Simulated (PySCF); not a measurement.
# Li···C2H4···H2NO: magnetic exchange

What do calculations give for the magnetic exchange of Li···C2H4···H2NO?

Computed with PySCF 2.14.0 and routines of our own; the level stands in each step. Atoms count from 0.

## 1. The starting structure

11 atoms, charge 0, high-spin multiplicity 3; geometry from: GFN2-xTB fragments, placed rigidly.

The system (radical pair across a spacer): Li···C2H4···H2NO. The radical centres are 8.60 Å apart, face to face; the spin sites are atom 0 (1 unpaired) and atoms 1, 2, 3, 4 (1 unpaired).

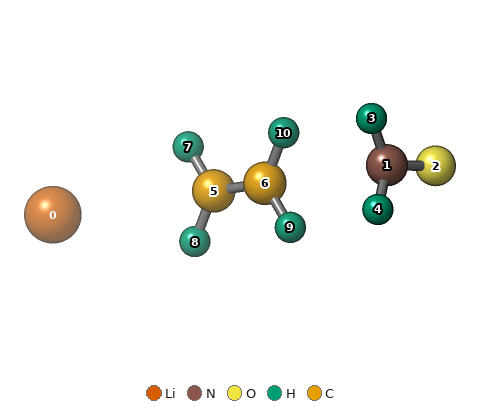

The starting geometry (lithium orange, nitrogen brown, oxygen yellow, hydrogen teal, carbon amber); sticks join atoms by distance alone.

## 2. Magnetic exchange: CASSCF and SC-NEVPT2/def2-SVP (2,2)

What the job is given:

```
{"job": {"kind": "cas", "basis": "def2-SVP", "active": "magnetic", "zfs": true}, "charge": 0, "high_spin_multiplicity": 3, "spin_sites": [[[0], 1], [[1, 2, 3, 4], 1]]}
Li     0.025200     0.000000    -5.779900
N      0.025200     0.000000     2.822100
O     -1.246500     0.000300     2.941300
H      0.522300    -0.878100     2.948600
H      0.522900     0.877800     2.948600
C      0.025500     0.000200    -1.638300
C      0.025300     0.000200    -0.322000
H      0.025700    -0.914000    -2.209000
H      0.024300     0.913900    -2.209900
H      0.025800     0.913900     0.249600
H      0.024400    -0.914000     0.248800
```

With the program's defaults for keys left out, this is: CASSCF and SC-NEVPT2/def2-SVP spin states, gas phase.

Launch:

```console
$ OMP_NUM_THREADS=1 python exch_run.py task.json out
```

The driver reads the jobs from task.json and runs them one after another.

Output:

```text
start orbitals: natural orbitals of the high-spin HF determinant (converged)
active space: 2 electrons in 2 orbitals, 17 closed; orbitals optimised for multiplicities 3 1
macro   0  E = -215.6829817531  dE =  0.000e+00  |g| = 2.378e-02
macro   1  E = -215.6831185162  dE = -1.368e-04  |g| = 1.280e-02
macro   2  E = -215.6831590507  dE = -4.053e-05  |g| = 6.520e-03
macro   3  E = -215.6831772150  dE = -1.816e-05  |g| = 5.815e-03
macro   4  E = -215.6831866123  dE = -9.397e-06  |g| = 2.130e-03
macro   5  E = -215.6831874200  dE = -8.076e-07  |g| = 7.566e-04
macro   6  E = -215.6831874737  dE = -5.374e-08  |g| = 2.082e-04
CASSCF converged, mean energy = -215.6831874737
2S+1 = 3  root 0  E(CAS) = -215.68318730  E(NEVPT2) = -216.30183296  occupations 1.000 1.000
2S+1 = 1  root 0  E(CAS) = -215.68318765  E(NEVPT2) = -216.30183400  occupations 1.004 0.996
2S+1 = 1  root 1  E(CAS) = -215.36732533  E(NEVPT2) = -216.14707288  occupations 2.000 0.000
2S+1 = 1  root 2  E(CAS) = -215.24221927  E(NEVPT2) = -216.05050522  occupations 2.000 0.000
D(spin-spin) = -0.0038 cm-1, E/D = 0.003
D(spin-orbit) = 0.0000 cm-1, D(total) = -0.0038 cm-1, E/D = 0.003
```

It took 4.7 s on 1 thread of Intel Xeon Platinum 8175M at 2.50GHz, shared host; peak memory 0.25 GiB.

Key values:

| quantity | value |
| --- | --- |
| J (CASSCF) | 0 cm⁻¹ |
| J (NEVPT2) | 0 cm⁻¹ |
| low less high spin (NEVPT2) | 0.0 kcal/mol |
| diradical index y0 | 1.00 |
| zero-field D | -0.004 cm⁻¹ |

Mulliken spin populations of the high-spin state:

| atom | value (e) |
| --- | --- |
| Li0 | 1.00 |
| N1 | 0.22 |
| O2 | 0.77 |
| H3 | 0.00 |
| H4 | 0.00 |
| C5 | 0.00 |
| C6 | 0.00 |
| H7 | 0.00 |
| H8 | 0.00 |
| H9 | 0.00 |
| H10 | 0.00 |

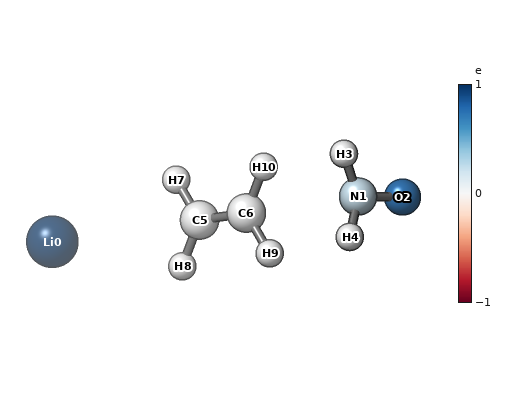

Mulliken spin populations of the high-spin state, as colours on the atoms.

## 3. Magnetic exchange: HF/def2-SVP

The job, as its differences from that of step 2:

```diff
@@ -1,2 +1,2 @@
-{"job": {"kind": "cas", "basis": "def2-SVP", "active": "magnetic", "zfs": true}, "charge": 0, "high_spin_multiplicity": 3, "spin_sites": [[[0], 1], [[1, 2, 3, 4], 1]]}
+{"job": {"kind": "bs", "xc": "HF", "basis": "def2-SVP", "rks": true}, "charge": 0, "high_spin_multiplicity": 3, "spin_sites": [[[0], 1], [[1, 2, 3, 4], 1]]}
 Li     0.025200     0.000000    -5.779900
```

Method: HF/def2-SVP high-spin, broken-symmetry and restricted single points, gas phase.

Output:

```text
high-spin state, multiplicity 3
final grid: 87696 points
cycle   1  E = -215.5339824650  dE =  2.821e-01  |g| = 5.308e-01  |ddm| = 2.158e+00
cycle   2  E = -215.6201339449  dE = -8.615e-02  |g| = 4.075e-01  |ddm| = 7.167e-01
cycle   3  E = -215.6791082933  dE = -5.897e-02  |g| = 5.668e-02  |ddm| = 2.817e-01
cycle   4  E = -215.6843900041  dE = -5.282e-03  |g| = 3.459e-02  |ddm| = 1.308e-01
cycle   5  E = -215.6868975612  dE = -2.508e-03  |g| = 2.538e-02  |ddm| = 7.302e-02
cycle   6  E = -215.6890718050  dE = -2.174e-03  |g| = 1.545e-02  |ddm| = 7.897e-02
cycle   7  E = -215.6900078562  dE = -9.361e-04  |g| = 6.371e-03  |ddm| = 6.435e-02
cycle   8  E = -215.6901391327  dE = -1.313e-04  |g| = 2.750e-03  |ddm| = 2.771e-02
cycle   9  E = -215.6901547480  dE = -1.562e-05  |g| = 1.308e-03  |ddm| = 8.263e-03
cycle  10  E = -215.6901579191  dE = -3.171e-06  |g| = 5.412e-04  |ddm| = 3.884e-03
cycle  11  E = -215.6901583941  dE = -4.750e-07  |g| = 2.876e-04  |ddm| = 1.655e-03
cycle  12  E = -215.6901585382  dE = -1.441e-07  |g| = 1.383e-04  |ddm| = 1.049e-03
cycle  13  E = -215.6901585898  dE = -5.158e-08  |g| = 1.075e-04  |ddm| = 3.701e-04
cycle  14  E = -215.6901586482  dE = -5.848e-08  |g| = 9.745e-05  |ddm| = 3.497e-04
cycle  15  E = -215.6901587072  dE = -5.893e-08  |g| = 9.384e-05  |ddm| = 3.588e-04
cycle  16  E = -215.6901587932  dE = -8.601e-08  |g| = 9.021e-05  |ddm| = 5.393e-04
cycle  17  E = -215.6901589607  dE = -1.675e-07  |g| = 8.371e-05  |ddm| = 1.117e-03
cycle  18  E = -215.6901594167  dE = -4.560e-07  |g| = 6.186e-05  |ddm| = 3.750e-03
cycle  19  E = -215.6901597759  dE = -3.592e-07  |g| = 3.017e-05  |ddm| = 5.226e-03
cycle  20  E = -215.6901598305  dE = -5.453e-08  |g| = 1.437e-05  |ddm| = 2.245e-03
cycle  21  E = -215.6901598349  dE = -4.481e-09  |g| = 7.098e-06  |ddm| = 6.208e-04
converged SCF energy = -215.6901598349

broken-symmetry state, M_S = 0, start: spins of the second site flipped
final grid: 87696 points
cycle   1  E = -215.6892209606  dE = -6.240e-03  |g| = 3.298e-02  |ddm| = 7.927e-02
cycle   2  E = -215.6899459992  dE = -7.250e-04  |g| = 1.351e-02  |ddm| = 2.990e-02
cycle   3  E = -215.6901321319  dE = -1.861e-04  |g| = 4.153e-03  |ddm| = 2.228e-02
cycle   4  E = -215.6901519557  dE = -1.982e-05  |g| = 2.110e-03  |ddm| = 7.478e-03
cycle   5  E = -215.6901568051  dE = -4.849e-06  |g| = 7.100e-04  |ddm| = 3.857e-03
cycle   6  E = -215.6901576361  dE = -8.310e-07  |g| = 4.243e-04  |ddm| = 1.358e-03
cycle   7  E = -215.6901579201  dE = -2.841e-07  |g| = 1.618e-04  |ddm| = 9.315e-04
cycle   8  E = -215.6901579920  dE = -7.185e-08  |g| = 8.286e-05  |ddm| = 4.423e-04
cycle   9  E = -215.6901580171  dE = -2.518e-08  |g| = 3.741e-05  |ddm| = 3.060e-04
cycle  10  E = -215.6901580226  dE = -5.427e-09  |g| = 2.135e-05  |ddm| = 1.436e-04
converged SCF energy = -215.6901580226

<S^2> high spin = 2.0126, broken symmetry = 1.0121
E(HS) - E(BS) = -0.40 cm-1
J_noodleman = 0.40 cm-1
J_unprojected = 0.20 cm-1
J_yamaguchi = 0.40 cm-1

restricted closed-shell singlet
final grid: 87696 points
cycle   1  E = -211.3302951099  dE =  4.037e+00  |g| = 2.286e+00  |ddm| = 3.339e+00
cycle   2  E = -207.4378335699  dE =  3.892e+00  |g| = 4.598e+00  |ddm| = 5.752e+00
cycle   3  E = -214.8763777897  dE = -7.439e+00  |g| = 1.694e+00  |ddm| = 4.155e+00
cycle   4  E = -215.2433224449  dE = -3.669e-01  |g| = 9.746e-01  |ddm| = 7.054e-01
cycle   5  E = -215.3822532218  dE = -1.389e-01  |g| = 6.162e-01  |ddm| = 5.615e-01
cycle   6  E = -215.5062328256  dE = -1.240e-01  |g| = 9.619e-02  |ddm| = 1.124e+00
cycle   7  E = -215.4368381644  dE =  6.939e-02  |g| = 4.919e-01  |ddm| = 1.105e+00
cycle   8  E = -215.4714477977  dE = -3.461e-02  |g| = 3.840e-01  |ddm| = 1.784e-01
cycle   9  E = -215.5109875427  dE = -3.954e-02  |g| = 1.846e-01  |ddm| = 3.262e-01
cycle  10  E = -215.5172119522  dE = -6.224e-03  |g| = 1.212e-01  |ddm| = 1.114e-01
cycle  11  E = -215.5224842220  dE = -5.272e-03  |g| = 8.374e-03  |ddm| = 1.785e-01
cycle  12  E = -215.5225138301  dE = -2.961e-05  |g| = 2.774e-03  |ddm| = 1.935e-02
cycle  13  E = -215.5225111446  dE =  2.686e-06  |g| = 4.106e-03  |ddm| = 5.243e-03
cycle  14  E = -215.5225168327  dE = -5.688e-06  |g| = 6.820e-04  |ddm| = 5.495e-03
cycle  15  E = -215.5225169750  dE = -1.422e-07  |g| = 3.457e-04  |ddm| = 6.774e-04
cycle  16  E = -215.5225170182  dE = -4.322e-08  |g| = 2.663e-05  |ddm| = 6.137e-04
cycle  17  E = -215.5225170186  dE = -4.302e-10  |g| = 1.737e-05  |ddm| = 1.199e-04
converged SCF energy = -215.5225170186
```

Run time: 2.4 s. Hardware: 1 thread of Intel Xeon Platinum 8175M at 2.50GHz, shared host; peak memory 0.26 GiB.

Key values:

| quantity | value |
| --- | --- |
| J (Yamaguchi) | 0 cm⁻¹ |
| low less high spin, projected | 0.0 kcal/mol |
| closed shell less high spin (no spin gap: the broken-symmetry state lies far lower) | 105.2 kcal/mol |

## 4. Magnetic exchange: PBE/def2-SVP

The job, as its differences from that of step 3:

```diff
@@ -1,2 +1,2 @@
-{"job": {"kind": "bs", "xc": "HF", "basis": "def2-SVP", "rks": true}, "charge": 0, "high_spin_multiplicity": 3, "spin_sites": [[[0], 1], [[1, 2, 3, 4], 1]]}
+{"job": {"kind": "bs", "xc": "PBE", "grid": 1, "basis": "def2-SVP", "rks": true}, "charge": 0, "high_spin_multiplicity": 3, "spin_sites": [[[0], 1], [[1, 2, 3, 4], 1]]}
 Li     0.025200     0.000000    -5.779900
```

Method: PBE/def2-SVP high-spin, broken-symmetry and restricted single points, gas phase.

Output:

```text
high-spin state, multiplicity 3
final grid: 40576 points
cycle   1  E = -216.7069986810  dE = -2.753e-02  |g| = 1.005e-01  |ddm| = 4.497e-01
cycle   2  E = -216.6977564369  dE =  9.242e-03  |g| = 1.778e-01  |ddm| = 2.321e-01
cycle   3  E = -216.7106500952  dE = -1.289e-02  |g| = 4.960e-02  |ddm| = 1.627e-01
cycle   4  E = -216.7116404102  dE = -9.903e-04  |g| = 4.531e-03  |ddm| = 3.575e-02
cycle   5  E = -216.7116500907  dE = -9.681e-06  |g| = 1.913e-03  |ddm| = 6.560e-03
cycle   6  E = -216.7116501717  dE = -8.093e-08  |g| = 1.900e-03  |ddm| = 3.280e-03
cycle   7  E = -216.7116522523  dE = -2.081e-06  |g| = 1.483e-04  |ddm| = 1.653e-03
cycle   8  E = -216.7116522945  dE = -4.214e-08  |g| = 5.531e-05  |ddm| = 3.920e-04
cycle   9  E = -216.7116523025  dE = -8.041e-09  |g| = 2.767e-05  |ddm| = 1.952e-04
converged SCF energy = -216.7116523025

broken-symmetry state, M_S = 0, start: spins of the second site flipped
final grid: 40576 points
cycle   1  E = -216.7116394174  dE = -9.264e-04  |g| = 4.680e-03  |ddm| = 5.138e-02
cycle   2  E = -216.7116554597  dE = -1.604e-05  |g| = 2.854e-03  |ddm| = 8.339e-03
cycle   3  E = -216.7116496850  dE =  5.775e-06  |g| = 4.918e-03  |ddm| = 5.305e-03
cycle   4  E = -216.7116592915  dE = -9.607e-06  |g| = 2.850e-04  |ddm| = 3.490e-03
cycle   5  E = -216.7116593184  dE = -2.690e-08  |g| = 1.671e-04  |ddm| = 4.701e-04
cycle   6  E = -216.7116593260  dE = -7.631e-09  |g| = 1.118e-04  |ddm| = 2.256e-04
cycle   7  E = -216.7116593328  dE = -6.726e-09  |g| = 2.430e-05  |ddm| = 1.099e-04
converged SCF energy = -216.7116593328

<S^2> high spin = 2.0017, broken symmetry = 1.0012
E(HS) - E(BS) = 1.54 cm-1
J_noodleman = -1.54 cm-1
J_unprojected = -0.77 cm-1
J_yamaguchi = -1.54 cm-1

restricted closed-shell singlet
final grid: 40576 points
cycle   1  E = -196.7436454575  dE =  1.967e+01  |g| = 3.621e+00  |ddm| = 4.907e+00
cycle   2  E = -130.9457739241  dE =  6.580e+01  |g| = 8.589e+00  |ddm| = 1.641e+01
cycle   3  E = -186.7263807645  dE = -5.578e+01  |g| = 6.483e+00  |ddm| = 1.408e+01
cycle   4  E = -209.1907112893  dE = -2.246e+01  |g| = 4.467e+00  |ddm| = 7.693e+00
cycle   5  E = -203.9947831904  dE =  5.196e+00  |g| = 4.739e+00  |ddm| = 5.698e+00
cycle   6  E = -210.1853121282  dE = -6.191e+00  |g| = 3.949e+00  |ddm| = 4.662e+00
cycle   7  E = -211.1838842943  dE = -9.986e-01  |g| = 3.667e+00  |ddm| = 1.859e+00
cycle   8  E = -215.2943241613  dE = -4.110e+00  |g| = 2.265e+00  |ddm| = 5.623e+00
cycle   9  E = -216.1589364635  dE = -8.646e-01  |g| = 1.168e+00  |ddm| = 1.336e+00
cycle  10  E = -206.5314644617  dE =  9.627e+00  |g| = 2.836e+00  |ddm| = 4.519e+00
cycle  11  E = -216.2325796368  dE = -9.701e+00  |g| = 1.120e+00  |ddm| = 4.391e+00
cycle  12  E = -216.3477280393  dE = -1.151e-01  |g| = 8.338e-01  |ddm| = 3.560e-01
cycle  13  E = -213.0100976220  dE =  3.338e+00  |g| = 1.887e+00  |ddm| = 3.720e+00
cycle  14  E = -216.2612002719  dE = -3.251e+00  |g| = 7.564e-01  |ddm| = 2.482e+00
cycle  15  E = -216.3060578416  dE = -4.486e-02  |g| = 6.929e-01  |ddm| = 6.183e-01
cycle  16  E = -216.3280225846  dE = -2.196e-02  |g| = 6.552e-01  |ddm| = 2.116e-01
cycle  17  E = -216.4222798949  dE = -9.426e-02  |g| = 5.680e-01  |ddm| = 2.399e+00
cycle  18  E = -216.3152193490  dE =  1.071e-01  |g| = 6.652e-01  |ddm| = 2.412e+00
cycle  19  E = -216.3158691271  dE = -6.498e-04  |g| = 6.652e-01  |ddm| = 1.112e-01
cycle  20  E = -216.3162797187  dE = -4.106e-04  |g| = 6.628e-01  |ddm| = 6.011e-02
cycle  21  E = -216.4336125754  dE = -1.173e-01  |g| = 5.335e-01  |ddm| = 2.435e+00
cycle  22  E = -216.4325112963  dE =  1.101e-03  |g| = 5.413e-01  |ddm| = 2.972e-02
cycle  23  E = -216.4198874763  dE =  1.262e-02  |g| = 5.877e-01  |ddm| = 9.472e-02
cycle  24  E = -216.4520848365  dE = -3.220e-02  |g| = 5.257e-01  |ddm| = 3.223e-01
cycle  25  E = -216.3369490195  dE =  1.151e-01  |g| = 5.925e-01  |ddm| = 2.450e+00
cycle  26  E = -216.4425426228  dE = -1.056e-01  |g| = 5.221e-01  |ddm| = 2.446e+00
cycle  27  E = -216.3184861925  dE =  1.241e-01  |g| = 6.581e-01  |ddm| = 2.411e+00
cycle  28  E = -216.3081334531  dE =  1.035e-02  |g| = 6.771e-01  |ddm| = 2.259e-01
cycle  29  E = -216.3135087592  dE = -5.375e-03  |g| = 6.657e-01  |ddm| = 5.753e-02
cycle  30  E = -216.4315499515  dE = -1.180e-01  |g| = 5.510e-01  |ddm| = 2.454e+00
cycle  31  E = -216.4141667112  dE =  1.738e-02  |g| = 6.055e-01  |ddm| = 1.353e-01
cycle  32  E = -216.5667797798  dE = -1.526e-01  |g| = 4.569e-01  |ddm| = 9.044e-01
cycle  33  E = -216.4108517462  dE =  1.559e-01  |g| = 6.127e-01  |ddm| = 9.092e-01
cycle  34  E = -216.6770328463  dE = -2.662e-01  |g| = 2.100e-01  |ddm| = 1.598e+00
cycle  35  E = -216.4183641733  dE =  2.587e-01  |g| = 5.922e-01  |ddm| = 1.590e+00
SCF not converged, last energy = -216.4183641733
restart with level shift 0.3
final grid: 40576 points
cycle   1  E = -211.9342718567  dE =  4.483e+00  |g| = 2.535e+00  |ddm| = 4.017e+00
cycle   2  E = -193.2367115080  dE =  1.870e+01  |g| = 6.054e+00  |ddm| = 9.567e+00
cycle   3  E = -214.4399190597  dE = -2.120e+01  |g| = 3.005e+00  |ddm| = 8.106e+00
cycle   4  E = -215.6694908324  dE = -1.230e+00  |g| = 1.877e+00  |ddm| = 1.301e+00
cycle   5  E = -215.9877990190  dE = -3.183e-01  |g| = 1.523e+00  |ddm| = 7.036e-01
cycle   6  E = -216.2582731842  dE = -2.705e-01  |g| = 1.033e+00  |ddm| = 7.387e-01
cycle   7  E = -216.4292991537  dE = -1.710e-01  |g| = 5.892e-01  |ddm| = 7.517e-01
cycle   8  E = -216.1740942175  dE =  2.552e-01  |g| = 9.657e-01  |ddm| = 3.023e+00
cycle   9  E = -216.1524186330  dE =  2.168e-02  |g| = 9.883e-01  |ddm| = 2.095e-01
cycle  10  E = -216.1645050642  dE = -1.209e-02  |g| = 9.540e-01  |ddm| = 1.192e-01
...
cycle  60  E = -216.2915478193  dE =  3.037e-02  |g| = 9.540e-01  |ddm| = 2.599e+00
cycle  61  E = -216.2797644514  dE =  1.178e-02  |g| = 9.514e-01  |ddm| = 1.573e-01
cycle  62  E = -216.2734113011  dE =  6.353e-03  |g| = 9.571e-01  |ddm| = 6.770e-02
cycle  63  E = -216.2645527102  dE =  8.859e-03  |g| = 9.733e-01  |ddm| = 4.307e-02
cycle  64  E = -216.2793632243  dE = -1.481e-02  |g| = 9.403e-01  |ddm| = 4.877e-02
cycle  65  E = -216.3135457547  dE = -3.418e-02  |g| = 8.709e-01  |ddm| = 1.451e-01
cycle  66  E = -216.3763517208  dE = -6.281e-02  |g| = 7.107e-01  |ddm| = 2.760e-01
cycle  67  E = -216.4755651599  dE = -9.921e-02  |g| = 3.452e-01  |ddm| = 7.128e-01
cycle  68  E = -216.1287173046  dE =  3.468e-01  |g| = 1.040e+00  |ddm| = 3.173e+00
cycle  69  E = -216.1069527702  dE =  2.176e-02  |g| = 1.047e+00  |ddm| = 2.244e-01
cycle  70  E = -216.0992059630  dE =  7.747e-03  |g| = 1.053e+00  |ddm| = 1.130e-01
SCF not converged, last energy = -216.0992059630
```

Wall time 63 s (1 thread of Intel Xeon Platinum 8175M at 2.50GHz, shared host); peak memory 0.31 GiB.

The closed-shell SCF did not converge, so its energy is left aside; the high-spin and broken-symmetry states did.

In short:

| quantity | value |
| --- | --- |
| J (Yamaguchi) | -2 cm⁻¹ |
| low less high spin, projected | 0.0 kcal/mol |

## 5. Magnetic exchange: wB97X/LANL2DZ, grid 1

The job, as its differences from that of step 4:

```diff
@@ -1,2 +1,2 @@
-{"job": {"kind": "bs", "xc": "PBE", "grid": 1, "basis": "def2-SVP", "rks": true}, "charge": 0, "high_spin_multiplicity": 3, "spin_sites": [[[0], 1], [[1, 2, 3, 4], 1]]}
+{"job": {"kind": "bs", "xc": "wB97X", "basis": "LANL2DZ", "rks": true, "x2c": false, "grid": 1}, "charge": 0, "high_spin_multiplicity": 3, "spin_sites": [[[0], 1], [[1, 2, 3, 4], 1]]}
 Li     0.025200     0.000000    -5.779900
```

Method: wB97X/LANL2DZ high-spin, broken-symmetry and restricted single points, gas phase.

Output:

```text
high-spin state, multiplicity 3
final grid: 40576 points
cycle   1  E = -216.9201181431  dE =  3.507e-01  |g| = 5.306e-01  |ddm| = 2.142e+00
cycle   2  E = -216.8654424757  dE =  5.468e-02  |g| = 7.174e-01  |ddm| = 1.172e+00
cycle   3  E = -217.0671790519  dE = -2.017e-01  |g| = 4.230e-02  |ddm| = 6.153e-01
cycle   4  E = -217.0692852053  dE = -2.106e-03  |g| = 2.184e-02  |ddm| = 9.737e-02
cycle   5  E = -217.0698584257  dE = -5.732e-04  |g| = 1.044e-02  |ddm| = 4.325e-02
cycle   6  E = -217.0701258002  dE = -2.674e-04  |g| = 3.280e-03  |ddm| = 4.602e-02
cycle   7  E = -217.0701428584  dE = -1.706e-05  |g| = 1.637e-03  |ddm| = 8.726e-03
cycle   8  E = -217.0701468274  dE = -3.969e-06  |g| = 5.096e-04  |ddm| = 3.954e-03
cycle   9  E = -217.0701476674  dE = -8.399e-07  |g| = 2.672e-04  |ddm| = 2.056e-03
cycle  10  E = -217.0701479840  dE = -3.166e-07  |g| = 1.273e-04  |ddm| = 1.247e-03
cycle  11  E = -217.0701481421  dE = -1.580e-07  |g| = 5.809e-05  |ddm| = 1.045e-03
cycle  12  E = -217.0701481802  dE = -3.814e-08  |g| = 2.320e-05  |ddm| = 5.948e-04
cycle  13  E = -217.0701481829  dE = -2.671e-09  |g| = 9.808e-06  |ddm| = 1.718e-04
converged SCF energy = -217.0701481829

broken-symmetry state, M_S = 0, start: spins of the second site flipped
final grid: 40576 points
cycle   1  E = -217.0700017515  dE = -1.209e-03  |g| = 1.073e-02  |ddm| = 5.305e-02
cycle   2  E = -217.0701269613  dE = -1.252e-04  |g| = 3.951e-03  |ddm| = 1.668e-02
cycle   3  E = -217.0701479771  dE = -2.102e-05  |g| = 9.110e-04  |ddm| = 9.979e-03
cycle   4  E = -217.0701486313  dE = -6.542e-07  |g| = 4.327e-04  |ddm| = 1.615e-03
cycle   5  E = -217.0701487990  dE = -1.677e-07  |g| = 1.885e-04  |ddm| = 1.047e-03
cycle   6  E = -217.0701488154  dE = -1.639e-08  |g| = 3.939e-05  |ddm| = 2.053e-04
cycle   7  E = -217.0701488173  dE = -1.938e-09  |g| = 7.734e-06  |ddm| = 1.227e-04
converged SCF energy = -217.0701488173

<S^2> high spin = 2.0035, broken symmetry = 1.0035
E(HS) - E(BS) = 0.14 cm-1
J_noodleman = -0.14 cm-1
J_unprojected = -0.07 cm-1
J_yamaguchi = -0.14 cm-1

restricted closed-shell singlet
final grid: 40576 points
cycle   1  E = -212.7236394308  dE =  4.073e+00  |g| = 2.376e+00  |ddm| = 3.143e+00
cycle   2  E = -203.1068503562  dE =  9.617e+00  |g| = 4.971e+00  |ddm| = 9.258e+00
cycle   3  E = -215.8652758556  dE = -1.276e+01  |g| = 2.022e+00  |ddm| = 8.344e+00
cycle   4  E = -216.6012564120  dE = -7.360e-01  |g| = 1.046e+00  |ddm| = 1.237e+00
cycle   5  E = -216.7429797022  dE = -1.417e-01  |g| = 7.932e-01  |ddm| = 5.801e-01
cycle   6  E = -216.8716528775  dE = -1.287e-01  |g| = 3.050e-01  |ddm| = 7.380e-01
cycle   7  E = -216.4910908766  dE =  3.806e-01  |g| = 9.793e-01  |ddm| = 2.333e+00
cycle   8  E = -216.5355541702  dE = -4.446e-02  |g| = 9.076e-01  |ddm| = 1.845e-01
cycle   9  E = -216.5414101864  dE = -5.856e-03  |g| = 8.975e-01  |ddm| = 2.513e-02
cycle  10  E = -216.6056408556  dE = -6.423e-02  |g| = 7.850e-01  |ddm| = 2.895e-01
cycle  11  E = -216.5938932542  dE =  1.175e-02  |g| = 8.098e-01  |ddm| = 8.091e-02
cycle  12  E = -216.8437185600  dE = -2.498e-01  |g| = 4.539e-01  |ddm| = 2.313e+00
cycle  13  E = -216.9390537280  dE = -9.534e-02  |g| = 2.278e-01  |ddm| = 7.875e-01
cycle  14  E = -216.9645108640  dE = -2.546e-02  |g| = 1.212e-01  |ddm| = 7.073e-01
cycle  15  E = -216.9675222226  dE = -3.011e-03  |g| = 8.429e-02  |ddm| = 8.039e-02
cycle  16  E = -216.9659729253  dE =  1.549e-03  |g| = 1.053e-01  |ddm| = 3.352e-02
cycle  17  E = -216.9647891655  dE =  1.184e-03  |g| = 1.191e-01  |ddm| = 2.021e-02
cycle  18  E = -216.9682525910  dE = -3.463e-03  |g| = 7.183e-02  |ddm| = 6.920e-02
cycle  19  E = -216.9701852864  dE = -1.933e-03  |g| = 7.603e-03  |ddm| = 9.594e-02
cycle  20  E = -216.9702020637  dE = -1.678e-05  |g| = 3.076e-03  |ddm| = 6.324e-03
cycle  21  E = -216.9702051006  dE = -3.037e-06  |g| = 1.222e-03  |ddm| = 6.416e-03
cycle  22  E = -216.9702056507  dE = -5.502e-07  |g| = 9.602e-05  |ddm| = 1.631e-03
cycle  23  E = -216.9702056558  dE = -5.056e-09  |g| = 1.232e-05  |ddm| = 2.982e-04
converged SCF energy = -216.9702056558
```

Wall time 9.2 s (1 thread of Intel Xeon Platinum 8175M at 2.50GHz, shared host); peak memory 0.31 GiB.

From this job:

| quantity | value |
| --- | --- |
| J (Yamaguchi) | 0 cm⁻¹ |
| low less high spin, projected | 0.0 kcal/mol |
| closed shell less high spin (no spin gap: the broken-symmetry state lies far lower) | 62.7 kcal/mol |

[end of part 1 of 2]
